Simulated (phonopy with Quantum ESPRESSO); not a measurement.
# Vibrational modes of WS₂

Two layers of WS₂, with a = 3.123 Å in the plane. The arrows show how the atoms move in one of the vibrations at the zone centre; half a period later all arrows turn round. Modes computed with PBEsol+D3(BJ) in Quantum ESPRESSO and phonopy from the forces in 1 × 1 × 1 supercells with displaced atoms (9 × 9 × 1 k-points for the unit cell).

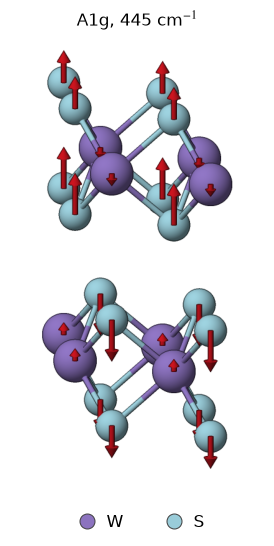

The A1g mode at 445 cm⁻¹: S has 75 % of the kinetic energy.

Cost of the run (Quantum ESPRESSO, forces on displaced supercells, PBEsol+D3(BJ), WS2, 6 atoms, k-mesh 9×9×1, supercell 1×1×1): 7.5 min of wall time on 4 threads of Arm Neoverse V1, shared host.

[This study's Quantum ESPRESSO runs used version 7.5.]
